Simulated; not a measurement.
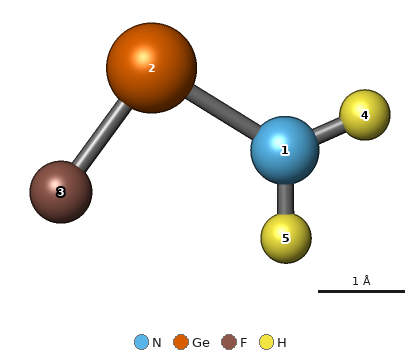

*The structure as given in the input (ball-and-stick view, seen at a tilt; atoms are numbered from 1 in the order of the input). Sticks mark near contacts.*

# Nudged elastic band of GeNH₂F

The run: nudged elastic band of GeNH₂F. Method and program: RKS BLYP-D4/def2-SVP.

It belongs to a series of runs on one base structure; here: band between the two ends. Figures and captions count atoms from 1; the log counts them from 0 in places.

Input:
```yaml
crystal:
  periodic: [false, false, false]
  atoms:
    - { symbol: "N", position_ang: [-0.486816, 0.354171, -0.205919] }
    - { symbol: Ge, position_ang: [0.447289, -0.311512, 1.241087] }
    - { symbol: F, position_ang: [1.625625, -1.22458, 0.239951] }
    - { symbol: H, position_ang: [-1.303138, 0.970517, -0.139065] }
    - { symbol: H, position_ang: [-0.23296, 0.137804, -1.177354] }
basis:
  gaussian: { orbitals: def2-SVP }
hamiltonian:
  xc: blyp
  dispersion: d4
neb:
  order_check: false
  images: 7
  f_tol: 0.03
  max_iterations: 60
  initial_path: idpp
  final_atoms:
    - { symbol: "N", position_ang: [-0.48735096, 0.35369134, -0.20586302] }
    - { symbol: Ge, position_ang: [0.44472136, -0.31438631, 1.24132004] }
    - { symbol: F, position_ang: [1.62761882, -1.2212825, 0.23988927] }
    - { symbol: H, position_ang: [-0.22958728, 0.14076156, -1.17695104] }
    - { symbol: H, position_ang: [-1.30540194, 0.96761591, -0.13969524] }
```

Machine: 1 thread of Arm Neoverse V2, 24 GiB of memory available, shared host.

Launch command:
```bash
dft run input.yaml --threads 1 --pin off --max-ram 2048MiB --backend cpu --events-out ev --progress --plain --runs-dir out
```

Log:
```
Engine: dft, aarch64-unknown-linux-gnu
Functional definition: BLYP
  parameter beta = 0.0042
  parameter a = 0.04918
  parameter b = 0.132
  parameter c = 0.2533
  parameter d = 0.349
  exchange = b88_x(beta = beta)
  correlation = lyp_c(a = a, b = b, c = c, d = d)
787 factors; their error is unknown
mean field evaluation 1: about -60738.3760 eV, gradient 7.7e1 eV
mean field evaluation 2: about -60669.4455 eV, gradient 1.6e2 eV
mean field evaluation 4: about -60748.0374 eV, gradient 2.7e1 eV
mean field evaluation 8: about -60749.7283 eV, gradient 8.4e-2 eV
mean field evaluation 16: about -60749.6692 eV, gradient 1.0e-5 eV
mean field -60749.66922034 eV, -2232.5091662429 hartree, gradient 1.0e-5 eV, S^2 0.000000; 0 other end points of the search recorded, 0 dependent functions left out
the calculation of the forces begins
reference -60749.66947431 eV, -2232.5091755760 hartree; 25, 25 occupied and 45, 45 virtual orbitals, 787 factors
787 factors; their error is unknown
mean field evaluation 32: about -60749.6692 eV, gradient 7.4e-5 eV
mean field -60749.66921366 eV, -2232.5091659974 hartree, gradient 1.0e-5 eV, S^2 0.000000; 0 other end points of the search recorded, 0 dependent functions left out
[... from here on the field's lines of each further geometry are left out, up to the last ...]
NEB iter   1: max|band force component| = 7.352e-1 eV/Å  barrier→ = 0.8358 eV  barrier← = 0.8358 eV  Δτ_max = 0.1898 Å  (241 SCF iters)
NEB iter   2: max|band force component| = 5.241e-1 eV/Å  barrier→ = 0.7656 eV  barrier← = 0.7656 eV  Δτ_max = 0.1688 Å  (221 SCF iters)
NEB iter   3: max|band force component| = 4.049e-1 eV/Å  barrier→ = 0.6943 eV  barrier← = 0.6943 eV  CI = image 4  Δτ_max = 0.1035 Å  (222 SCF iters)
NEB iter   4: max|band force component| = 2.526e-1 eV/Å  barrier→ = 0.6672 eV  barrier← = 0.6672 eV  CI = image 4  Δτ_max = 0.0580 Å  (202 SCF iters)
NEB iter   5: max|band force component| = 1.645e-1 eV/Å  barrier→ = 0.6574 eV  barrier← = 0.6574 eV  CI = image 4  Δτ_max = 0.0218 Å  (205 SCF iters)
NEB iter   6: max|band force component| = 6.261e-2 eV/Å  barrier→ = 0.6563 eV  barrier← = 0.6563 eV  CI = image 4  Δτ_max = 0.0077 Å  (207 SCF iters)
the calculation of the forces begins
reference -60749.57616700 eV, -2232.5057465957 hartree; 25, 25 occupied and 45, 45 virtual orbitals, 787 factors
787 factors; their error is unknown
mean field evaluation 576: about -60749.0749 eV, gradient 6.1e-2 eV
mean field -60749.01513817 eV, -2232.4851291663 hartree, gradient 2.6e-5 eV, S^2 0.000000; 1 other end points of the search recorded, 0 dependent functions left out
the calculation of the forces begins
reference -60749.01539114 eV, -2232.4851384628 hartree; 25, 25 occupied and 45, 45 virtual orbitals, 787 factors
NEB iter   7: max|band force component| = 1.330e-2 eV/Å  barrier→ = 0.6561 eV  barrier← = 0.6561 eV  CI = image 4  Δτ_max = 0.0000 Å  (397 SCF iters)
```

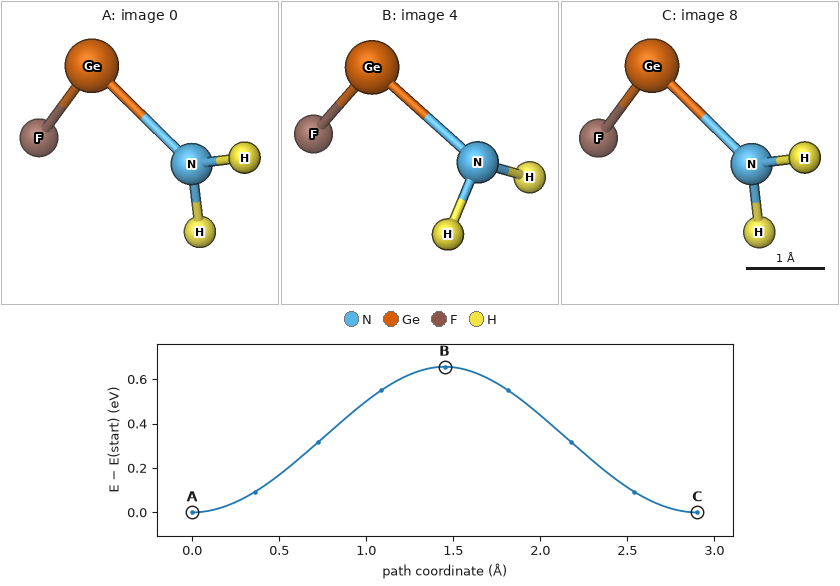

*Images of the last band (counted from 0; ball-and-stick, seen at a tilt) above the energy along the path; the line is a cubic interpolation that uses the forces.*

The highest image is number 4, 0.656 eV above the start and 0.656 eV above the end (the climbing image); start and end have the same energy. The path is 2.90 Å long. The band converged in 7 iterations.

```
Total energy: -60749.17970067 eV, -2232.4911767266 hartree
Atom 0 at    -0.810392     0.220852    -0.185740 Å, force     0.012781     0.002664     0.002795 eV/Å
Atom 1 at     0.228192    -0.570301     1.193191 Å, force    -0.002917     0.000591    -0.003912 eV/Å
Atom 2 at     1.871973    -0.576992     0.454741 Å, force    -0.004110     0.000357    -0.000377 eV/Å
Atom 3 at    -0.474477     1.167991    -0.433606 Å, force    -0.006229    -0.006792    -0.001806 eV/Å
Atom 4 at    -0.765296    -0.315150    -1.069886 Å, force     0.000475     0.003180     0.003301 eV/Å
Dipole moment:    -0.158431     0.058217    -0.063402 e Å
this run last wrote the band of iteration 7 to [file]
```

The last band as extended XYZ (Å, eV, eV/Å):
```
5
Properties=species:S:1:pos:R:3:forces:R:3 image=0 energy=-60749.83557
N    -0.4868    0.3542   -0.2059   -0.0040   0.0030   0.0003
Ge    0.4473   -0.3115    1.2411   -0.0037   0.0028  -0.0022
F     1.6256   -1.2246    0.2400    0.0036  -0.0028  -0.0013
H    -1.3031    0.9705   -0.1391    0.0037  -0.0029  -0.0001
H    -0.2330    0.1378   -1.1774    0.0004  -0.0002   0.0034
5
Properties=species:S:1:pos:R:3:forces:R:3 image=1 energy=-60749.74197
N    -0.5860    0.2505   -0.2164    0.1394   0.0721  -0.0075
Ge    0.3808   -0.3594    1.2419    0.1042   0.1565   0.0327
F     1.7070   -1.1010    0.2867   -0.0907  -0.2035  -0.0276
H    -1.1132    1.1282   -0.1702   -0.2919  -0.1169   0.0134
H    -0.3386    0.0080   -1.1834    0.1390   0.0917  -0.0109
5
Properties=species:S:1:pos:R:3:forces:R:3 image=2 energy=-60749.51825
N    -0.6970    0.1894   -0.2124    0.1617  -0.0010  -0.0173
Ge    0.3261   -0.4028    1.2379    0.1166   0.2561   0.0645
F     1.7836   -0.9285    0.3292   -0.0970  -0.3094  -0.0609
H    -0.9006    1.1972   -0.2345   -0.4266  -0.0548   0.0573
H    -0.4622   -0.1289   -1.1615    0.2454   0.1091  -0.0436
5
Properties=species:S:1:pos:R:3:forces:R:3 image=3 energy=-60749.28473
N    -0.7798    0.1841   -0.1996    0.0546  -0.0485  -0.0198
Ge    0.2734   -0.4751    1.2240    0.0590   0.2177   0.0804
F     1.8394   -0.7478    0.3810   -0.0493  -0.2431  -0.0784
H    -0.6807    1.2050   -0.3241   -0.2978   0.0201   0.0720
H    -0.6023   -0.2397   -1.1226    0.2336   0.0538  -0.0542
5
Properties=species:S:1:pos:R:3:forces:R:3 image=4 energy=-60749.17945
N    -0.8104    0.2209   -0.1857    0.0128   0.0027   0.0028
Ge    0.2282   -0.5703    1.1932   -0.0029   0.0006  -0.0039
F     1.8720   -0.5770    0.4547   -0.0041   0.0004  -0.0004
H    -0.4745    1.1680   -0.4336   -0.0062  -0.0068  -0.0018
H    -0.7653   -0.3151   -1.0699    0.0005   0.0032   0.0033
5
Properties=species:S:1:pos:R:3:forces:R:3 image=5 energy=-60749.28434
N    -0.7604    0.2572   -0.1888    0.0782   0.0450   0.0200
Ge    0.2036   -0.6631    1.1508   -0.0257  -0.2173  -0.1073
F     1.8891   -0.4377    0.5620    0.0375   0.2251   0.1221
H    -0.3074    1.1065   -0.5588    0.2051  -0.0765  -0.1025
H    -0.9749   -0.3365   -1.0064   -0.2951   0.0238   0.0677
5
Properties=species:S:1:pos:R:3:forces:R:3 image=6 energy=-60749.51794
N    -0.6729    0.2522   -0.2201    0.1587  -0.0255  -0.0354
Ge    0.1954   -0.7318    1.1130    0.0138  -0.2563  -0.1439
F     1.8885   -0.3156    0.6793    0.0189   0.2731   0.1841
H    -0.1694    1.0143   -0.6926    0.2009  -0.1270  -0.1307
H    -1.1916   -0.2927   -0.9208   -0.3924   0.1357   0.1260
5
Properties=species:S:1:pos:R:3:forces:R:3 image=7 energy=-60749.74189
N    -0.5821    0.1986   -0.2783    0.1085  -0.0914  -0.0688
Ge    0.2004   -0.7951    1.0758    0.0348  -0.1599  -0.1000
F     1.8745   -0.2172    0.7832   -0.0098   0.1794   0.1342
H    -0.0622    0.9045   -0.8135    0.0966  -0.1039  -0.0885
H    -1.3805   -0.1645   -0.8085   -0.2302   0.1758   0.1231
5
Properties=species:S:1:pos:R:3:forces:R:3 image=8 energy=-60749.83557
N    -0.4874    0.3535   -0.2060    0.0005  -0.0002   0.0028
Ge    0.4451   -0.3134    1.2414   -0.0038   0.0026  -0.0014
F     1.6277   -1.2211    0.2403    0.0035  -0.0024  -0.0011
H    -0.2300    0.1399   -1.1770   -0.0005   0.0001  -0.0001
H    -1.3055    0.9675   -0.1400    0.0004  -0.0001  -0.0002
```

Results in brief:

```json
{"quantity": "outcome", "value": "converged"}
{"quantity": "highest image above the start", "value": "0.656 eV"}
{"quantity": "highest image above the end", "value": "0.656 eV"}
{"quantity": "wall time", "value": "69 s"}
{"quantity": "peak memory", "value": "0.12 GiB"}
```

Notes:

Whether the highest image is a saddle point, and of what order, was not checked.
